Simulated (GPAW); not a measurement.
**Geometry relaxation, with input and output: CH₂AlN (part 1 of 5)**

System: CH₂AlN (AlH2(CN)), SMILES [H][Al]([H])[C]#N.
Method: BP86/real-space grid, RKS, dispersion D3(BJ), scalar-relativistic datasets (GPAW 26.7.0).

The run did not end well. The atoms were displaced at random from an optimised geometry.

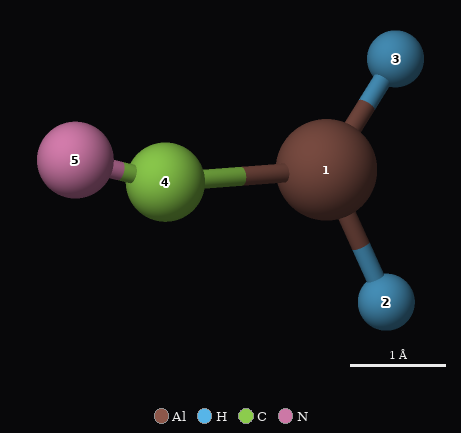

Fig. 1: The starting structure (ball-and-stick view, seen at a tilt; atoms are numbered from 1 in the order of the input). Sticks mark near contacts.

### Input file (run.py)
```python
import numpy as np
from ase import Atoms
from ase.calculators.mixing import SumCalculator
from ase.io import write
from ase.optimize import BFGS
from ase.units import Bohr
from dftd3.ase import DFTD3
from gpaw import GPAW, setup_paths
from gpaw.atom.configurations import parameters
from gpaw.atom.generator import Generator

# Geometry
positions_bohr = np.array(
              [[  0.520873,   1.251779,  -0.005590],
               [  3.481932,   1.217089,   0.218437],
               [ -0.609378,   3.778842,  -0.280743],
               [ -1.056895,  -2.191472,   0.040151],
               [ -2.391055,  -3.767475,  -0.123892]])
mol = Atoms("AlHHCN", positions=positions_bohr * Bohr)
mol.center(vacuum=5.0)

# Generate the setups first
for symbol in ["Al", "C", "H", "N"]:
    Generator(symbol, xcname="GGA_X_B88+GGA_C_P86", scalarrel=True, nofiles=True, txt=None).run(**parameters[symbol])
setup_paths.insert(0, ".")

# GPAW settings
dft = GPAW(mode="fd",
           h=0.16,
           xc="GGA_X_B88+GGA_C_P86",
           eigensolver="rmm-diis",
           maxiter=100,
           symmetry="off",
           txt="-")
mol.calc = SumCalculator([DFTD3(method="BP86", damping="d3bj"), dft])

opt = BFGS(mol, trajectory="ch2aln.traj")
converged = opt.run(fmax=0.05, steps=60)
print("Converged:", converged)
print(f"Final energy            {mol.get_potential_energy():.5f} eV")
print(f"r(N4-C3) = {mol.get_distance(4, 3):.4f} Ang")
print(f"r(H2-Al0): {mol.get_distance(2, 0):.4f} Ang")
write("relaxed.xyz", mol)
```

Machine: 1 thread of AMD EPYC (Zen 3), 189 GiB of memory available, shared host.

Launched with:
```bash
python3 -u run.py | tee run.out
```

### The program's output
```
__  _  _
 | _ |_)|_||  |
 |__||  | ||/\| - 26.7.0

units:  Angstrom and eV
cores:  1
OpenMP: False

Versions:
  Python: 3.12.14
  ASE:    3.29.0
  Numpy:  2.5.5
  Scipy:  1.18.1
  Libxc:  7.0.0

Input parameters:
  mode=FD(),
  eigensolver=RMMDIIS(niter=1, diis_steps=1, max_buffer_mem=209715200, trial_step=None),
  h=0.16,
  maxiter=100,
  symmetry=Symmetry(point_group=False, time_reversal=False),
  xc=XC(name='GGA_X_B88+GGA_C_P86')

Diagonalizing LCAO Hamiltonian
Converting LCAO to fd mode
          .-------------------------------.
         /|                               |
        / |                               |
       /  |                               |
      /   |                               |
     /    |                               |
    /     |                               |
   /      |                               |
  /       |                               |
 *        |                               |
 |        |          H    H               |
 |        |           Al                  |
 |        |     N  C                      |
 |        .-------------------------------.
 |       /                               /
 |      /                               /
 |     /                               /
 |    /                               /
 |   /                               /
 |  /                               /
 | /                               /
 |/                               /
 *-------------------------------*

Atoms  # Å, Bohr magnetons
|   | symbol |        x |        y |        z |    initial magnetic moments |
|---|--------|----------|----------|----------|-----------------------------|
| 0 |     Al | 6.540926 | 7.656075 | 5.145605 | ( 0.0000,  0.0000,  0.0000) |
| 1 |      H | 8.107851 | 7.637718 | 5.264155 | ( 0.0000,  0.0000,  0.0000) |
| 2 |      H | 5.942823 | 8.993339 | 5.000000 | ( 0.0000,  0.0000,  0.0000) |
| 3 |      C | 5.706007 | 5.833985 | 5.169810 | ( 0.0000,  0.0000,  0.0000) |
| 4 |      N | 5.000000 | 5.000000 | 5.083002 | ( 0.0000,  0.0000,  0.0000) |

Unit cell  # Å
| periodic |         x |         y |         z |   lengths |    angles |
|----------|-----------|-----------|-----------|-----------|-----------|
|       no | 13.107851 |  0.000000 |  0.000000 | 13.107851 | 90.000000 |
|       no |  0.000000 | 13.993339 |  0.000000 | 13.993339 | 90.000000 |
|       no |  0.000000 |  0.000000 | 10.264155 | 10.264155 | 90.000000 |

Number of symmetries: 1
Symmetry operations  # r_c * U_cc + t_c -> r_c
|   | kind |            matrix            |
|---|------|------------------------------|
| 0 |  E   |  1, 0, 0,  0, 1, 0,  0, 0, 1 |

BZ-sampling:
  Number of BZ points: 1
  Number of IBZ points: 1

  Monkhorst-Pack size: [1, 1, 1]
  Monkhorst-Pack shift: [0, 0, 0]

K-points  # in reciprocal-cell coordinates
|   |                                coordinates |     weight |
|---|--------------------------------------------|------------|
| 0 | (  0.00000000,   0.00000000,   0.00000000) | 1.00000000 |

Uniform wave function grid shape: (np.int64(79), np.int64(87), np.int64(63))
Spin-components: 1 (collinear spins)
Bands:           13
Projectors:      21
Spin-degeneracy: 2
Datatype:        float64

  Storage: CPU
  Wave functions: 45_031_896 bytes (45_031_896 per core)

Parallelization:
  kpt:    1
  domain: 1
  band:   1

Density:
  Valence electrons: 14.0
  Components: 1
  Grid points: [80 88 64]
  Charge: 0.0  # |e|

Potential:
  Grid points: [80 88 64]

species:
  Al:
    name:    Aluminium
    Z:       13.0
    valence: 3
    core:    10
    charge:  0.0  # [|e|]
    file:    Al.GGA_X_B88+GGA_C_P86
    compensation charges:
      type: gauss
      rc: 0.34  # [Å]
      lmax: 2
    cutoffs:
      filter: 1.91  # [Å]
      core: 2.36  # [Å]
    projectors
    | kind |    occ | energy [eV] | rcut [Å] |
    |------|--------|-------------|----------|
    |   3s |  2.000 |      -7.859 |    1.085 |
    |   3p |  1.000 |      -2.811 |    1.085 |
    |    s |        |      19.353 |    1.085 |
    |    p |        |      24.401 |    1.085 |
    |    d |        |       0.000 |    1.085 |

    Using partial waves for Al as LCAO basis

  H:
    name:    Hydrogen
    Z:       1.0
    valence: 1
    core:    0
    charge:  0.0  # [|e|]
    file:    H.GGA_X_B88+GGA_C_P86
    compensation charges:
      type: gauss
      rc: 0.15  # [Å]
      lmax: 2
    cutoffs:
      filter: 0.85  # [Å]
      core: 0.53  # [Å]
    projectors
    | kind |    occ | energy [eV] | rcut [Å] |
    |------|--------|-------------|----------|
    |   1s |  1.000 |      -6.636 |    0.476 |
    |    s |        |      20.576 |    0.476 |
    |    p |        |       0.000 |    0.476 |

    Using partial waves for H as LCAO basis

  C:
    name:    Carbon
    Z:       6.0
    valence: 4
    core:    2
    charge:  0.0  # [|e|]
    file:    C.GGA_X_B88+GGA_C_P86
    compensation charges:
      type: gauss
      rc: 0.20  # [Å]
      lmax: 2
    cutoffs:
      filter: 1.14  # [Å]
      core: 1.14  # [Å]
    projectors
    | kind |    occ | energy [eV] | rcut [Å] |
    |------|--------|-------------|----------|
    |   2s |  2.000 |     -13.856 |    0.635 |
    |   2p |  2.000 |      -5.379 |    0.635 |
    |    s |        |      13.355 |    0.635 |
    |    p |        |      21.833 |    0.635 |
    |    d |        |       0.000 |    0.635 |

    Using partial waves for C as LCAO basis

  N:
    name:    Nitrogen
    Z:       7.0
    valence: 5
    core:    2
    charge:  0.0  # [|e|]
    file:    N.GGA_X_B88+GGA_C_P86
    compensation charges:
      type: gauss
      rc: 0.18  # [Å]
      lmax: 2
    cutoffs:
      filter: 1.11  # [Å]
      core: 0.96  # [Å]
    projectors
    | kind |    occ | energy [eV] | rcut [Å] |
    |------|--------|-------------|----------|
    |   2s |  2.000 |     -18.684 |    0.603 |
    |   2p |  3.000 |      -7.185 |    0.529 |
    |    s |        |       8.528 |    0.603 |
    |    p |        |      20.026 |    0.529 |
    |    d |        |       0.000 |    0.577 |

    Using partial waves for N as LCAO basis

Reference energy: -9145.529042  # eV

eigensolver:
  RMMDIIS
  Converge bands: occupied

density mixing:
  MSR1-Mixer
  Pratt-step length: 0.05
  Maximum mixing coefficient: 0.75
  Old densities: 10
  SVD Regularization: 0.005
  Good broyden scale: 1.0
  Trust region scale: 1.0
  Backstep threshold: 4.0
  History deletion threshold: 6.0
  Fourier metric: weight=20.0, sigma=0.015

occupation numbers:
  # Zero width

FastPoissonSolver using
    Stencil: 6*3+1=19 point O(h^6) finite-difference Laplacian
    FFT axes: []
    FST axes: [np.int64(2), np.int64(0), np.int64(1)]

xc functional:
  name: GGA_X_B88+GGA_C_P86 with 2 nearest neighbor stencil
interpolation: tri-quintic # 5. degree polynomial

Initialization done in: 17.814 s

convergence criteria:
- Maximum [total energy] change in last 3 cyles: 0.0005 eV / valence electron
- Maximum integral of absolute [dens]ity change: 0.0001 electrons / valence electron
- Maximum integral of absolute [eigenst]ate change: 4e-08 eV^2 / valence electron
maximum number of iterations: 100

SCF iterations
|iter     |     time |      energy | eigst |  dens |
|---------|----------|-------------|-------|-------|
|iter:   1| 00:00:20 |  -19.370212 | +1.51 |       |
|iter:   2| 00:00:26 |  -27.681375 | +0.72 | -0.62 |
|iter:   3| 00:00:32 |-258512065831.640442 |+16.98 | -0.60 |
|iter:   4| 00:00:37 |-44846.122527 | +7.76 | +2.29 |
|iter:   5| 00:00:44 |  120.009683 | +3.13 | +0.07 |
|iter:   6| 00:00:52 |  -10.904260 | +1.83 | -0.27 |
|iter:   7| 00:00:58 |  -22.766621 | +1.31 | -0.70 |
|iter:   8| 00:01:05 |  -24.913540 | +0.78 | -0.88 |
|iter:   9| 00:01:14 |  -25.372518 | +0.77 | -0.92 |
|iter:  10| 00:01:22 |  -25.656037 | -0.62 | -1.00 |
|iter:  11| 00:01:29 |  -25.544474 | -1.01 | -0.94 |
|iter:  12| 00:01:37 |  -25.060648 | -0.10 | -0.95 |
|iter:  13| 00:01:44 |  -25.186432 | -0.82 | -1.19 |
|iter:  14| 00:01:51 |  -25.207267 | -1.44 | -1.69 |
|iter:  15| 00:01:59 |  -69.078128 | +3.44 | -2.03 |
|iter:  16| 00:02:06 |  -92.409029 | +3.42 | -0.22 |
|iter:  17| 00:02:14 |  -25.173460 | -0.63 | -0.63 |
|iter:  18| 00:02:22 |  -25.205550 | -1.95 | -2.47 |
|iter:  19| 00:02:28 |  -25.207690 | -2.48 | -2.71 |
|iter:  20| 00:02:36 |  -25.207917c| -3.10 | -2.77 |
|iter:  21| 00:02:43 |  -25.207980c| -4.06 | -3.32 |
|iter:  22| 00:02:50 |  -25.207987c| -4.98 | -3.49 |
|iter:  23| 00:02:56 |  -25.207989c| -5.37 | -4.10c|
|iter:  24| 00:03:03 |  -25.207988c| -5.99 | -4.60c|
|iter:  25| 00:03:10 |  -25.207988c| -5.73 | -4.80c|
|iter:  26| 00:03:17 |  -25.207988c| -7.38 | -4.77c|
|iter:  27| 00:03:25 |  -25.207988c| -8.03c| -5.30c|

Converged in 27 steps
SCF loop duration: 186.566 s (6.910 s/step)
Energy contributions relative to reference atoms: (reference = -9145.529042)

Energy contributions:
  Kinetic:          40.890537
  Coulomb:         -41.062609
  Zero:              0.333270
  External:          0.000000
  Xc:              -25.369186
  Entropy:           0.000000
  Spinorbit:         0.000000
  ----------------------------
  Free energy:     -25.207988
  Extrapolated:    -25.207988

dipole moment: (0.242497, 0.634872, 0.021450)  # |e|*Ang

Fermi level: -5.586
Eigenvalues  # (at kpt = [0.000, 0.000, 0.000])
| band index |      eig [eV] | occ [0-2] |
|------------|---------------|-----------|
|          0 |       -23.137 |     2.000 |
|          1 |       -12.493 |     2.000 |
|          2 |        -9.986 |     2.000 |
|          3 |        -9.108 |     2.000 |
|          4 |        -9.094 |     2.000 |
|          5 |        -8.466 |     2.000 |
|          6 |        -7.864 |     2.000 |
|          7 |        -3.308 |     0.000 |
|          8 |        -1.533 |     0.000 |
|          9 |        -0.249 |     0.000 |
|         10 |        -0.008 |     0.000 |
|         11 |         0.102 |     0.000 |
|         12 |         0.532 |     0.000 |

Gap: 4.556 eV
Transition (v -> c):
  (s=0, k=0, n=6, [0.00, 0.00, 0.00]) -> (s=0, k=0, n=7, [0.00, 0.00, 0.00])
No difference between direct/indirect transitions
vacuum-level: 0.000  # V

Forces  # eV/Ang
|        x |        y |        z |
|----------|----------|----------|
|  1.19005 | -2.16760 |  0.21935 |  # Al   0
|  0.18599 | -0.13474 |  0.04050 |  # H    1
| -1.25850 |  1.41338 | -0.19454 |  # H    2
|  6.04108 |  8.62933 |  0.64402 |  # C    3
| -6.17520 | -7.73787 | -0.70592 |  # N    4

Force computation time: 0.274  # s
      Step     Time          Energy          fmax
BFGS:    0 00:03:25      -25.330864       10.560180
          .-------------------------------.
         /|                               |
        / |                               |
       /  |                               |
      /   |                               |
     /    |                               |
    /     |                               |
   /      |                               |
  /       |                               |
 *        |                               |
 |        |          H    H               |
 |        |           Al                  |
 |        |     N  C                      |
 |        .-------------------------------.
 |       /                               /
 |      /                               /
 |     /                               /
 |    /                               /
 |   /                               /
 |  /                               /
 | /                               /
 |/                               /
 *-------------------------------*

Atoms  # Å, Bohr magnetons
|   | symbol |        x |        y |        z |    initial magnetic moments |
|---|--------|----------|----------|----------|-----------------------------|
| 0 |     Al | 6.557858 | 7.625013 | 5.148735 | ( 0.0000,  0.0000,  0.0000) |
| 1 |      H | 8.110447 | 7.635750 | 5.264730 | ( 0.0000,  0.0000,  0.0000) |
| 2 |      H | 5.924844 | 9.013441 | 4.997226 | ( 0.0000,  0.0000,  0.0000) |
| 3 |      C | 5.792353 | 5.957348 | 5.179009 | ( 0.0000,  0.0000,  0.0000) |
| 4 |      N | 4.911867 | 4.889601 | 5.072920 | ( 0.0000,  0.0000,  0.0000) |

Unit cell  # Å
| periodic |         x |         y |         z |   lengths |    angles |
|----------|-----------|-----------|-----------|-----------|-----------|
|       no | 13.107851 |  0.000000 |  0.000000 | 13.107851 | 90.000000 |
|       no |  0.000000 | 13.993339 |  0.000000 | 13.993339 | 90.000000 |
|       no |  0.000000 |  0.000000 | 10.264155 | 10.264155 | 90.000000 |

Initialization done in: 4.009 s

convergence criteria:
- Maximum [total energy] change in last 3 cyles: 0.0005 eV / valence electron
- Maximum integral of absolute [dens]ity change: 0.0001 electrons / valence electron
- Maximum integral of absolute [eigenst]ate change: 4e-08 eV^2 / valence electron
maximum number of iterations: 100

SCF iterations
|iter     |     time |      energy | eigst |  dens |
|---------|----------|-------------|-------|-------|
|iter:   1| 00:03:31 |  -38.716734 | +1.23 |       |
|iter:   2| 00:03:36 |  -39.624514 | +0.28 | -1.00 |
|iter:   3| 00:03:42 |  -30.502582 | +0.43 | -0.98 |
|iter:   4| 00:03:48 |  -29.088270 | -0.20 | -0.91 |
|iter:   5| 00:03:55 |  -26.481705 | -0.71 | -1.02 |
|iter:   6| 00:04:01 |  -24.186902 | -1.14 | -1.69 |
|iter:   7| 00:04:07 |  -23.824566 | -1.75 | -1.78 |
|iter:   8| 00:04:14 |  -23.848652 | -2.27 | -2.40 |
|iter:   9| 00:04:23 |  -23.840080 | -2.82 | -2.96 |
|iter:  10| 00:04:32 |  -23.827569 | -2.70 | -3.19 |
|iter:  11| 00:04:39 |  -23.839317 | -3.59 | -3.31 |
|iter:  12| 00:04:47 |  -23.839363 | -2.94 | -3.68 |
|iter:  13| 00:04:55 |  -23.838447c| -5.14 | -4.21c|
|iter:  14| 00:05:01 |  -23.838638c| -5.34 | -4.44c|
|iter:  15| 00:05:08 |  -23.838644c| -6.07 | -4.78c|
|iter:  16| 00:05:15 |  -23.838588c| -5.88 | -5.01c|
|iter:  17| 00:05:23 |  -23.838596c| -6.92 | -4.90c|
|iter:  18| 00:05:32 |  -23.838610c| -6.14 | -5.36c|
|iter:  19| 00:05:39 |  -23.838587c| -8.14c| -5.51c|

Converged in 19 steps
SCF loop duration: 129.623 s (6.822 s/step)
Energy contributions relative to reference atoms: (reference = -9145.529042)
```

The GPAW run behind this (5 atoms in its input) was stopped at its time limit after 34 min of wall time on one thread of AMD EPYC (Zen 3). The machine was shared, so the time is rough.
